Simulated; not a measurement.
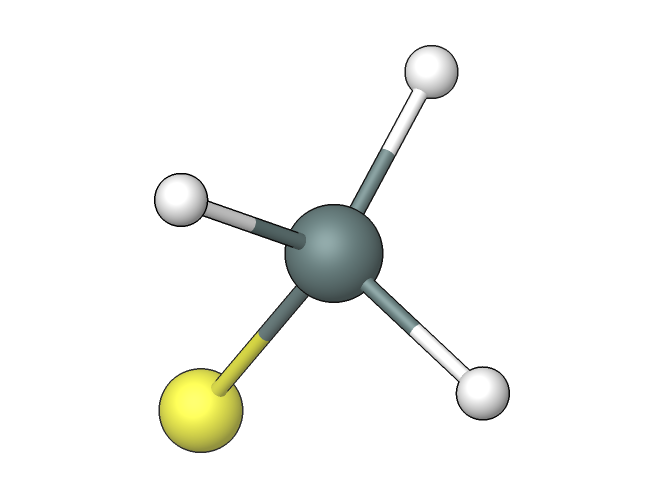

Ball-and-stick drawing of a structure. Every bond is drawn as one stick, whatever its order. Colours: sulfur yellow, tin teal, hydrogen white.

State: neutral, doublet.

Count the atoms of each element.

Answer. H₃SSn, 5 atoms: 3 hydrogen, 1 sulfur and 1 tin.

Count the bonded pairs by element.

Answer. 3 Sn–H, 1 S–Sn.

Write the SMILES.

Answer. [S][SnH3]

The parts below concern this one geometry. Atoms keep their numbers from picture to picture. The geometry was computed by an optimisation with PBE0-D4/def2-TZVP. No frequency run is at hand to confirm it as a minimum.

## Charges

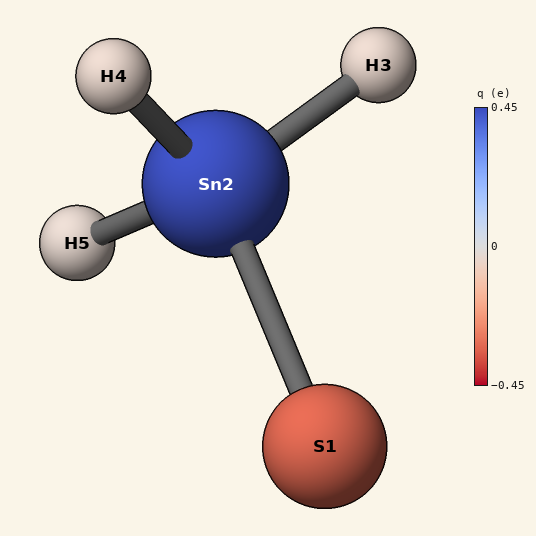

Atoms are coloured by their Mulliken charges. No frequency run is at hand to confirm it as a minimum. Method: UKS PBE0-D4/def2-TZVP, core potentials on Sn.

List the Mulliken charges.

```json
{"atom": "S1", "value (e)": "−0.32"}
{"atom": "Sn2", "value (e)": "0.43"}
{"atom": "H3", "value (e)": "−0.04"}
{"atom": "H4", "value (e)": "−0.04"}
{"atom": "H5", "value (e)": "−0.03"}
```

## Electronic properties

No frequency run is at hand to confirm it as a minimum. Method: UKS PBE0-D4/def2-TZVPP, core potentials on Sn.

Estimate the ⟨S²⟩ of the determinant.

Answer. 0.755.

Estimate the HOMO energy (Kohn–Sham orbital).

Answer. −7.14 eV.

## Dipole moment

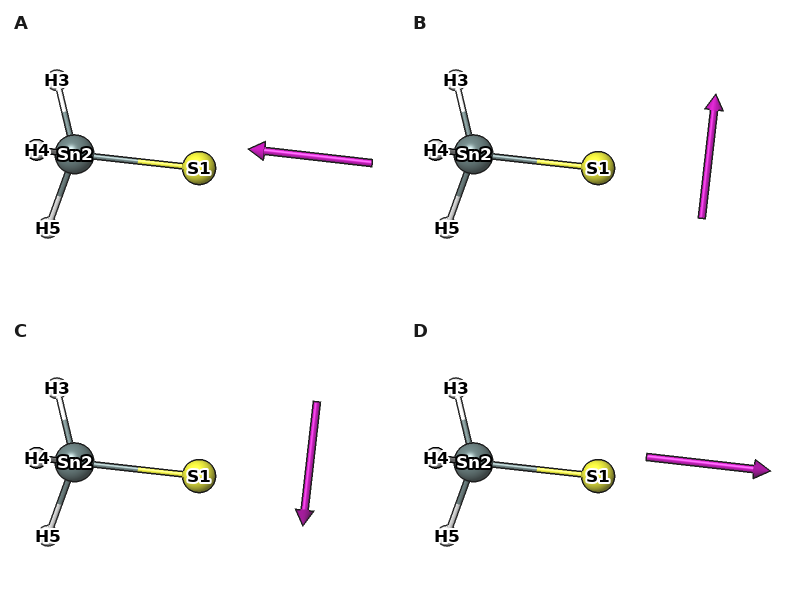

The same molecule four times, each with an arrow. No frequency run is at hand to confirm it as a minimum. Properties computed with UKS PBE0-D4/def2-TZVP, core potentials on Sn.

Which arrow points along the dipole moment, from the negative to the positive end?

Answer. A. The dipole moment is 1.65 D; it points from the side of S1 to the side of H3, H4 (the outermost atoms at the two ends).

Mulliken values depend strongly on the basis set and can even reverse the polarity of a bond.

Wall times with 5 atoms in the input: PBE0-D4/def2-TZVPP, 8 s; PBE0-D4/def2-TZVP relaxation, 45 s. They ran on 2 threads of Arm Neoverse V2. Launch command: `dft run in.yaml --threads 2 --pin off --events-out ev --progress --plain --max-ram 4352MiB`. This isn't a like-for-like benchmark. The hosts were shared, so the times are rough. The program was a development build.
